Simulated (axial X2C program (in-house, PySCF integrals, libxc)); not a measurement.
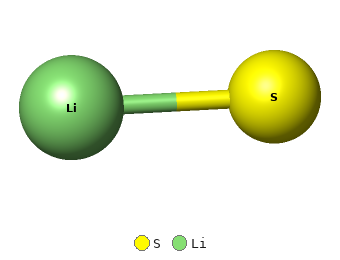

Figure 1. The molecule at the reference distance of 2.152 Å.

# Run report: SLi, relativistic diatomic calculation

System: SLi, single determinant with M_S = 1/2 and |Λ| = 0 (not the lowest found).
Method: PBE0, spin-free X2C-1e, S dyall-av3z, Li dyall-cv3z (cores contracted) (axial X2C program (in-house, PySCF integrals, libxc)).

**The input**
```
{"zs": [16, 3], "q": 0, "bas": ["dyall-av3z", "dyall-cv3z"], "levels": ["PBE0", "HF", "BLYP"], "cc": true, "r0": 2.18, "thr": -2.0, "nmax": 90, "npts": 10, "nst": 2, "ntry": 6}
```

The line is the task of a batch: nuclear charges, charge, bases, the levels to run, a first guess of the distance and further settings. This report covers PBE0 without spin-orbit coupling. The log is that of the reference distance 2.152 Å.

The run was one of a batch that the task file lists, launched with:
```bash
python <driver script> task.json out
```

**Output**
```
spin-free X2C-1e  PBE0
basis functions 103  fitting functions 503  grid points 4361
iter        total energy     max residual
   1       -406.307698427     1.04e+00
   2       -406.633632290     2.26e-02
   3       -406.635797309     8.03e-03
   4       -406.636724169     4.41e-03
   5       -406.636790933     1.14e-03
   6       -406.636800230     5.20e-04
   7       -406.636801992     1.34e-04
   8       -406.636802049     9.75e-06
   9       -406.636802050     4.95e-06
converged
one-electron -585.89710672  Coulomb 194.98174167  exact exchange -6.74007778  xc functional -20.78456839  nuclear repulsion 11.80320917
```

**The points of the curve**

```tsv
R (Å)	E (hartree)	dipole (D; origin at the first atom, positive when the second is positive)	highest filled (eV)	lowest empty (eV)
1.872	−406.631086	5.56	−6.13	−3.74
1.958	−406.635728	5.95	−5.98	−3.72
2.023	−406.637263	6.25	−5.88	−3.69
2.087	−406.637530	6.55	−5.79	−3.65
2.152	−406.636802	6.85	−5.69	−3.61
2.227	−406.634993	7.21	−5.58	−3.55
2.303	−406.632419	7.57	−5.48	−3.49
2.400	−406.628304	8.04	−5.35	−3.41
2.518	−406.622518	8.62	−5.20	−3.30
```

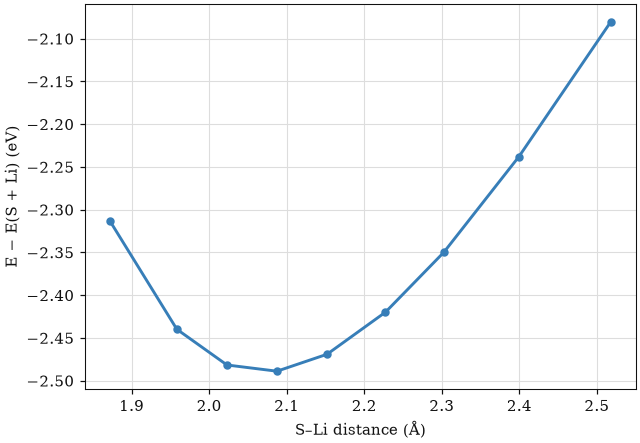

Figure 2. Energy at 9 bond lengths, for one set of occupations held fixed; the line joins the points. A polynomial of degree 6 through 9 points gives rₑ = 2.070 Å, ωₑ = 570.7 cm⁻¹, ωₑxₑ = 4.2 cm⁻¹ and Bₑ = 0.6837 cm⁻¹. The minimum lies 2.49 eV below S + Li, each computed as one determinant at the same level.

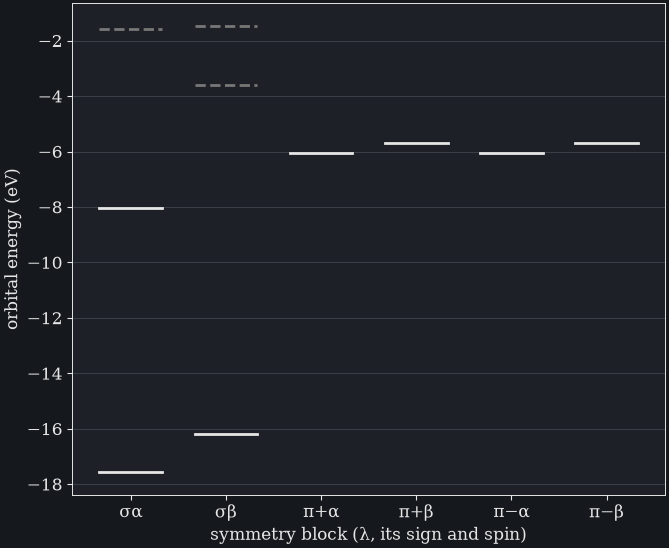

Figure 3. Orbital energies near the frontier at 2.15 Å, filled (solid) and empty (dashed); a label such as π−α means λ = −1 and α spin. The highest filled orbital (π+β; 88 % S p, 7 % Li p) lies at −5.69 eV, the lowest empty one (σβ; 83 % S p, 10 % Li s) at −3.61 eV.

**Results in brief**

```tsv
quantity	value
outcome	converged
bond length rₑ	2.070 Å
ωₑ	570.7 cm⁻¹
energy at the minimum	−406.63757 hartree
depth below the fragments	2.49 eV
largest ⟨S²⟩ along the curve	0.76
hardware	1 thread of Arm Neoverse V1, 24 GiB of memory available, shared host
wall time	2.1 s
peak memory	0.39 GiB
```

**Notes**

Limits: 9 of the 10 points asked for were kept.
